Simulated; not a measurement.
## Single-point calculation, with input and output: AlCuAs (part 1 of 2)

System: AlCuAs (slab, 3 atoms in the cell).
Method: DFT PBE+D3(BJ), scalar-relativistic, plane waves, PAW, PAW set soft_1, spin-polarised.

Figures and captions count atoms from 1; the log counts them from 0 in places.

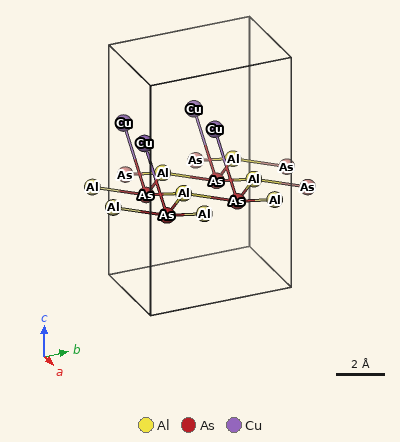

Fig. 1: The input geometry (ball-and-stick view of the 2 × 2 repeat of the cell, with the vacuum cut short, seen slightly off an axis; neighbours outside the cell are drawn fainter).

Summary

- outcome: converged
- electrons treated: 37
- free energy: −12016.9962 eV
- work function, top face: 4.57 eV
- work function, bottom face: 4.51 eV
- Fermi energy: −1.361 eV
- gap on the k-point mesh: none (metallic)
- net moment of the cell: 0.00 μB
- integrated absolute moment: 0.00 μB
- work function (upper face): 4.57 eV
- largest force (length of the vector): 0.737 eV/Å
- hardware: 1 thread of Intel Xeon @ 2.50GHz (Skylake/Cascade Lake), 32 GiB of memory available, shared host
- wall time: 1.8 min
- peak memory: 0.72 GiB

Notes

Warnings of the run: some starting moments were not kept; the exchange-correlation potential is rough where the density is thin.

Input
```yaml
crystal:
  lattice:
    - [4.0381638196, 0.0, 0.0]
    - [-2.0190819098, 3.4971524524, 0.0]
    - [0.0, 0.0, 17.55863871]
  atoms:
    - { symbol: Al, position: [0.3333333333, 0.6666666667, 0.2539284955] }
    - { symbol: As, position: [0.6666666667, 0.3333333333, 0.227808093] }
    - { symbol: Cu, position: [0.3333333333, 1.1111111111, 0.3963085536], spin: 1.0 }
basis:
  ecutwfc: 420
kpoints:
  mp_grid: { grid: [9, 9, 1] }
hamiltonian:
  xc: pbe
  pseudopotentials: { kind: paw, paw: { folder: soft_1 } }
  dispersion: d3bj
scf:
  occupations: { method: gaussian, width: 0.05 }
output:
  forces: true
  eigenvalues: true
  populations: true
  write_density: true
  write_potential: true
  elf: true
  volumetric_format: npy
magnetization:
  spin_polarized: true
efield:
  axis: 3
  dipole_correction: true
  ramp_width: 0.04
```

Launched with:
```bash
dft run input.yaml --threads 1 --pin off --max-ram 3072MiB --backend cpu --events-out ev --progress --plain --runs-dir out
```

Output
```
Engine: dft, x86_64-unknown-linux-gnu
Pseudopotentials: kind: paw
Pseudopotential: Al, paw, valence charge 3, recommended cutoff 420 eV (normal), [file]
Pseudopotential: As, paw, valence charge 15, recommended cutoff 420 eV (normal), [file]
Pseudopotential: Cu, paw, valence charge 19, recommended cutoff 420 eV (normal), [file]
Functional definition: PBE
  parameter kappa = 0.804
  parameter beta = 0.06672455060314922
  exchange = pbe_x(kappa = kappa, mu = beta*pi^2/3)
  correlation = pbe_c(beta = beta)
Crystal: 3 atoms, lattice volume = 247.964 Å³
Basis set: ecut = 420 eV, 4883 PW (Γ), exchange–correlation on 54×54×240 points (8 copies of the dense FFT grid, shifted against one another)
Bands: 23, of which v1, the nominal top of the filled ones, is band 19 counted from 1 (18 counted from 0)
Symmetry: 1 space group operations
k-points: 41 of 81 (time reversal used)
Non-local potential: Al, projectors of the file, l = 0: 2, l = 1: 2, l = 2: 1
Non-local potential: As, projectors of the file, l = 0: 2, l = 1: 2, l = 2: 3, l = 3: 1
Non-local potential: Cu, projectors of the file, l = 0: 3, l = 1: 2, l = 2: 3, l = 3: 1
PAW form: soft (Blöchl's): semilocal exchange-correlation on the pseudo side does not see the compensation charge
PAW one-centre angular grid: Al, 110 points (default); XC on 64 Gauss nodes
PAW one-centre angular grid: As, 590 points (default); XC on 64 Gauss nodes
PAW one-centre angular grid: Cu, 590 points (default); XC on 64 Gauss nodes
Initial density: superposition of atomic densities (neutral atoms: chi_scale 0, normalization atom)
Starting moments: Σ|m| = 1 μB on 1 of 3 sites
Initial wavefunctions: pseudopotential atomic-orbital guess
Functional: x = pbe(κ = 0.804, μ = 0.2195149727645171), c = pbe(β = 0.06672455060314922)
SCF iter   1: F=—  HF=-12017.680274 eV  |F-HF|=—  |Δ(HF+E_count)|=         —  Δρ=4.08e-2 (↑4.08e-2 ↓2.42e-2)  dr2=1.29e1  dr2_m=1.96e-1  M=0.765 μB ∫|m|=0.858 μB  β_m=0.30  ethr=3.10e-3  p=-0.000 e·Å  D=-1.23e-5 V/Å  ΔV_dip=0.00 eV  dr2_dipole=1.23e0  V_vac-E_F(+/−)=4.62/4.62 eV  ⟨swp⟩=7.4  Hψ=10144  notcnv=0
efield: sawtooth ramp at fractional position 0.7921 (placed from the atoms, in the widest stretch of the axis that holds none; the zero of the levels goes with the place), width 0.0400; the density the first Hamiltonian is built on has a dipole p = -0.000 e·Å; the dipole correction subtracts the counter field D = -1.23e-5 V/Å, which shifts the + side's vacuum level by +0.00 eV against the − side's; the planar-averaged density in the ramp window peaks in size at 1.1e-5 e/Å³
preconditioner: auto → LDOS  [metal: Δε(μ)=0.024 eV  Ē_g=5.571 eV  σ=0.050 eV  W_gap=0.27  n_scr=40 (ndim 8)  ℏωp=10.3 eV  f_vac=0.623  D(μ)=8.21/eV (n_scr^D=66)]
spin=Collinear: LDOS preconditioning applied to the charge; magnetization (m = ρ↑ − ρ↓) channel mixes plain (no charge-response kernel on spin).
SCF iter   2: F=—  HF=-12017.273354 eV  |F-HF|=—  |Δ(HF+E_count)|=   4.07e-1  Δρ=3.46e-2 (↑3.46e-2 ↓8.21e-3)  dr2=5.91e0  dr2_m=5.50e-1  M=0.488 μB ∫|m|=0.567 μB  β_m=0.30  ethr=3.10e-3  p=-0.010 e·Å  D=-7.27e-3 V/Å  ΔV_dip=0.13 eV  dr2_dipole=6.94e-1  V_vac-E_F(+/−)=4.60/4.47 eV  ⟨swp⟩=2.0  Hψ=2880  notcnv=0  defer=12  κ⁻¹=1.0e0(r=1)
SCF iter   3: F=—  HF=-12016.905999 eV  |F-HF|=—  |Δ(HF+E_count)|=   3.67e-1  Δρ=2.86e-2 (↑2.86e-2 ↓6.18e-3)  dr2=2.30e0  dr2_m=6.08e-1  M=0.316 μB ∫|m|=0.376 μB  β_m=0.30  ethr=3.10e-3  p=-0.022 e·Å  D=-1.62e-2 V/Å  ΔV_dip=0.28 eV  dr2_dipole=2.71e-1  V_vac-E_F(+/−)=4.32/4.04 eV  ⟨swp⟩=2.9  Hψ=3602  notcnv=0  defer=12  κ⁻¹=6.3e-2(r=2)
SCF iter   4: F=—  HF=-12016.861764 eV  |F-HF|=—  |Δ(HF+E_count)|=   4.42e-2  Δρ=2.36e-2 (↑2.36e-2 ↓7.04e-3)  dr2=1.38e0  dr2_m=4.65e-1  M=0.230 μB ∫|m|=0.274 μB  β_m=0.30  ethr=3.10e-3  p=-0.029 e·Å  D=-2.09e-2 V/Å  ΔV_dip=0.37 eV  dr2_dipole=1.59e-1  V_vac-E_F(+/−)=4.24/3.88 eV  ⟨swp⟩=1.2  Hψ=2462  notcnv=0  defer=11  κ⁻¹=1.5e-3(r=3)
SCF iter   5: F=—  HF=-12016.921187 eV  |F-HF|=—  |Δ(HF+E_count)|=   5.94e-2  Δρ=1.72e-2 (↑1.72e-2 ↓8.32e-3)  dr2=4.09e-1  dr2_m=3.47e-1  M=0.201 μB ∫|m|=0.216 μB  β_m=0.30  ethr=3.10e-3  p=-0.036 e·Å  D=-2.63e-2 V/Å  ΔV_dip=0.46 eV  dr2_dipole=6.06e-2  V_vac-E_F(+/−)=4.32/3.86 eV  ⟨swp⟩=2.0  Hψ=2357  notcnv=0  defer=11  κ⁻¹=1.4e-4(r=4)
SCF iter   6: F=—  HF=-12016.970469 eV  |F-HF|=—  |Δ(HF+E_count)|=   4.93e-2  Δρ=1.35e-2 (↑1.35e-2 ↓6.46e-3)  dr2=1.70e-1  dr2_m=2.22e-1  M=0.164 μB ∫|m|=0.174 μB  β_m=0.30  ethr=1.10e-3  p=-0.023 e·Å  D=-1.67e-2 V/Å  ΔV_dip=0.29 eV  dr2_dipole=1.76e-2  V_vac-E_F(+/−)=4.36/4.07 eV  ⟨swp⟩=2.3  Hψ=2762  notcnv=0  defer=13  κ⁻¹=5.3e-5(r=5)
SCF iter   7: F=—  HF=-12016.980813 eV  |F-HF|=—  |Δ(HF+E_count)|=   1.03e-2  Δρ=1.00e-2 (↑1.00e-2 ↓5.74e-3)  dr2=5.85e-2  dr2_m=1.39e-1  M=0.134 μB ∫|m|=0.142 μB  β_m=0.30  ethr=4.58e-4  p=-0.013 e·Å  D=-9.55e-3 V/Å  ΔV_dip=0.17 eV  dr2_dipole=4.24e-3  V_vac-E_F(+/−)=4.42/4.26 eV  ⟨swp⟩=2.8  Hψ=2441  notcnv=0  defer=13  κ⁻¹=4.3e-5(r=6)
SCF iter   8: F=—  HF=-12016.983827 eV  |F-HF|=—  |Δ(HF+E_count)|=   3.01e-3  Δρ=6.53e-3 (↑6.01e-3 ↓6.53e-3)  dr2=3.56e-3  dr2_m=8.88e-2  M=0.107 μB ∫|m|=0.113 μB  β_m=0.30  ethr=1.58e-4  p=-0.004 e·Å  D=-2.99e-3 V/Å  ΔV_dip=0.05 eV  dr2_dipole=1.61e-4  V_vac-E_F(+/−)=4.53/4.47 eV  ⟨swp⟩=2.8  Hψ=2955  notcnv=0  defer=14  κ⁻¹=1.1e-5(r=7)
SCF iter   9: F=—  HF=-12016.989016 eV  |F-HF|=—  |Δ(HF+E_count)|=   5.19e-3  Δρ=5.02e-3 (↑5.02e-3 ↓4.32e-3)  dr2=2.47e-3  dr2_m=4.94e-2  M=0.098 μB ∫|m|=0.102 μB  β_m=0.30  ethr=9.64e-6  p=-0.004 e·Å  D=-3.09e-3 V/Å  ΔV_dip=0.05 eV  dr2_dipole=1.08e-4  V_vac-E_F(+/−)=4.52/4.47 eV  ⟨swp⟩=2.5  Hψ=3911  notcnv=0  defer=17  κ⁻¹=8.9e-6(r=8)
SCF iter  10: F=—  HF=-12016.992295 eV  |F-HF|=—  |Δ(HF+E_count)|=   3.28e-3  Δρ=3.76e-3 (↑3.76e-3 ↓3.35e-3)  dr2=5.24e-4  dr2_m=2.87e-2  M=0.086 μB ∫|m|=0.090 μB  β_m=0.55  ethr=6.67e-6  p=-0.004 e·Å  D=-3.23e-3 V/Å  ΔV_dip=0.06 eV  dr2_dipole=1.83e-5  V_vac-E_F(+/−)=4.55/4.49 eV  ⟨swp⟩=2.5  Hψ=2738  notcnv=0  defer=17
Mixer restart at iter 10: flushing history
spin-set hold released at iteration 10 (site moments contracting): the magnetisation degrees of freedom join the quasi-Newton model from the next iteration; the mixer history was flushed
SCF iter  11: F=—  HF=-12016.993444 eV  |F-HF|=—  |Δ(HF+E_count)|=   1.15e-3  Δρ=1.91e-3 (↑1.82e-3 ↓1.91e-3)  dr2=1.05e-4  dr2_m=7.90e-3  M=0.070 μB ∫|m|=0.074 μB  β_m=0.50  ethr=1.42e-6  p=-0.005 e·Å  D=-3.31e-3 V/Å  ΔV_dip=0.06 eV  dr2_dipole=5.96e-6  V_vac-E_F(+/−)=4.55/4.50 eV  ⟨swp⟩=2.1  Hψ=3128  notcnv=0  defer=17
density mixer auto → msr1: a metal under ldos (density of states about μ 0.75 of a free-electron gas's, 40 screened modes)
SCF iter  12: F=—  HF=-12016.995211 eV  |F-HF|=—  |Δ(HF+E_count)|=   1.77e-3  Δρ=4.85e-4 (↑4.15e-4 ↓4.85e-4)  dr2=1.27e-3  dr2_m=1.70e-5  M=0.045 μB ∫|m|=0.047 μB  β_m=0.56  ethr=2.84e-7  p=-0.004 e·Å  D=-3.18e-3 V/Å  ΔV_dip=0.06 eV  dr2_dipole=1.36e-5  V_vac-E_F(+/−)=4.56/4.50 eV  ⟨swp⟩=2.5  Hψ=3487  notcnv=0  defer=17
SCF iter  13: F=—  HF=-12016.995848 eV  |F-HF|=—  |Δ(HF+E_count)|=   6.37e-4  Δρ=3.82e-4 (↑3.82e-4 ↓3.01e-4)  dr2=6.31e-4  dr2_m=1.25e-5  M=0.039 μB ∫|m|=0.040 μB  β_m=0.59  ethr=2.84e-7  p=-0.005 e·Å  D=-3.47e-3 V/Å  ΔV_dip=0.06 eV  dr2_dipole=9.71e-8  V_vac-E_F(+/−)=4.57/4.50 eV  ⟨swp⟩=2.5  Hψ=3484  notcnv=0  defer=17
SCF iter  14: F=—  HF=-12016.996088 eV  |F-HF|=—  |Δ(HF+E_count)|=   2.40e-4  Δρ=1.32e-4 (↑1.32e-4 ↓1.21e-4)  dr2=7.92e-5  dr2_m=4.27e-6  M=0.032 μB ∫|m|=0.034 μB  β_m=0.79  ethr=2.84e-7  p=-0.005 e·Å  D=-3.42e-3 V/Å  ΔV_dip=0.06 eV  dr2_dipole=2.27e-7  V_vac-E_F(+/−)=4.57/4.51 eV  ⟨swp⟩=2.0  Hψ=3350  notcnv=0  defer=17
SCF iter  15: F=—  HF=-12016.996174 eV  |F-HF|=—  |Δ(HF+E_count)|=   8.56e-5  Δρ=3.14e-5 (↑3.11e-5 ↓3.14e-5)  dr2=1.98e-6  dr2_m=1.75e-6  M=0.025 μB ∫|m|=0.026 μB  β_m=0.90  ethr=2.14e-7  p=-0.005 e·Å  D=-3.40e-3 V/Å  ΔV_dip=0.06 eV  dr2_dipole=2.02e-7  V_vac-E_F(+/−)=4.57/4.51 eV  ⟨swp⟩=2.0  Hψ=3351  notcnv=0  defer=17
SCF iter  16: F=—  HF=-12016.996189 eV  |F-HF|=—  |Δ(HF+E_count)|=   1.54e-5  Δρ=2.31e-5 (↑2.31e-5 ↓2.04e-5)  dr2=1.21e-6  dr2_m=9.44e-7  M=0.020 μB ∫|m|=0.021 μB  β_m=0.95  ethr=5.34e-9  p=-0.005 e·Å  D=-3.39e-3 V/Å  ΔV_dip=0.06 eV  dr2_dipole=1.90e-7  V_vac-E_F(+/−)=4.57/4.51 eV  ⟨swp⟩=2.3  Hψ=3483  notcnv=0  defer=17
SCF iter  17: F=—  HF=-12016.996203 eV  |F-HF|=—  |Δ(HF+E_count)|=   1.40e-5  Δρ=1.05e-5 (↑1.04e-5 ↓1.05e-5)  dr2=6.21e-8  dr2_m=2.39e-7  M=0.010 μB ∫|m|=0.011 μB  β_m=0.97  ethr=2.70e-10  p=-0.005 e·Å  D=-3.38e-3 V/Å  ΔV_dip=0.06 eV  dr2_dipole=6.12e-10  V_vac-E_F(+/−)=4.57/4.51 eV  ⟨swp⟩=10.8  Hψ=16839  notcnv=0
SCF iter  18: F=—  HF=-12016.996206 eV  |F-HF|=—  |Δ(HF+E_count)|=   2.79e-6  Δρ=9.78e-6 (↑9.02e-6 ↓9.78e-6)  dr2=3.33e-7  dr2_m=1.16e-7  M=0.007 μB ∫|m|=0.008 μB  β_m=0.99  ethr=1.68e-10  p=-0.005 e·Å  D=-3.37e-3 V/Å  ΔV_dip=0.06 eV  dr2_dipole=2.56e-8  V_vac-E_F(+/−)=4.57/4.51 eV  ⟨swp⟩=11.9  Hψ=14817  notcnv=0
SCF iter  19: F=—  HF=-12016.996208 eV  |F-HF|=—  |Δ(HF+E_count)|=   2.34e-6  Δρ=7.38e-6 (↑5.37e-6 ↓7.38e-6)  dr2=2.90e-7  dr2_m=2.03e-8  M=0.003 μB ∫|m|=0.003 μB  β_m=0.84  ethr=1.68e-10  p=-0.005 e·Å  D=-3.36e-3 V/Å  ΔV_dip=0.06 eV  dr2_dipole=1.90e-8  V_vac-E_F(+/−)=4.57/4.51 eV  ⟨swp⟩=3.0  Hψ=4127  notcnv=0
SCF iter  20: F=—  HF=-12016.996209 eV  |F-HF|=—  |Δ(HF+E_count)|=   3.87e-7  Δρ=1.94e-6 (↑1.02e-6 ↓1.94e-6)  dr2=3.72e-8  dr2_m=1.47e-9  M=0.000 μB ∫|m|=0.000 μB  β_m=0.78  ethr=1.68e-10  p=-0.005 e·Å  D=-3.36e-3 V/Å  ΔV_dip=0.06 eV  dr2_dipole=8.66e-9  V_vac-E_F(+/−)=4.57/4.51 eV  ⟨swp⟩=7.0  Hψ=13069  notcnv=0
SCF iter  21: F=—  HF=-12016.996209 eV  |F-HF|=—  |Δ(HF+E_count)|=   1.49e-8  Δρ=1.38e-6 (↑1.08e-6 ↓1.38e-6)  dr2=1.38e-8  dr2_m=1.58e-10  M=-0.000 μB ∫|m|=0.000 μB  β_m=0.66  ethr=1.00e-10  p=-0.005 e·Å  D=-3.36e-3 V/Å  ΔV_dip=0.06 eV  dr2_dipole=1.80e-9  V_vac-E_F(+/−)=4.57/4.51 eV  ⟨swp⟩=8.7  Hψ=11428  notcnv=0
SCF iter  22: F=—  HF=-12016.996209 eV  |F-HF|=—  |Δ(HF+E_count)|=   1.73e-9  Δρ=2.41e-7 (↑2.41e-7 ↓1.85e-7)  dr2=1.51e-10  dr2_m=7.69e-11  M=-0.000 μB ∫|m|=0.000 μB  β_m=0.83  ethr=3.72e-11  p=-0.005 e·Å  D=-3.37e-3 V/Å  ΔV_dip=0.06 eV  dr2_dipole=4.02e-11  V_vac-E_F(+/−)=4.57/4.51 eV  ⟨swp⟩=7.3  Hψ=9916  notcnv=0
SCF iter  23: F=-12016.996209 eV  HF=-12016.996209 eV  |F-HF|=5.28e-11  |Δ(HF+E_count)|=  2.75e-10  Δρ=1.05e-7 (↑9.15e-8 ↓1.05e-7)  dr2=2.32e-11  dr2_m=1.66e-11  M=0.000 μB ∫|m|=0.000 μB  ethr=1.00e-12  p=-0.005 e·Å  D=-3.37e-3 V/Å  ΔV_dip=0.06 eV  dr2_dipole=9.11e-13  V_vac-E_F(+/−)=4.57/4.51 eV  ⟨swp⟩=6.9  Hψ=9042  notcnv=0
SCF 1 converged in 23 iterations: F = -12016.996209 eV  dr2 = 2.32e-11
  greatest PAW one-centre occupation: 1.000 electrons in one spin orbital (limit 2), on the Cu atom at site 2 (counted from 0), in its partial waves of l = 0
```
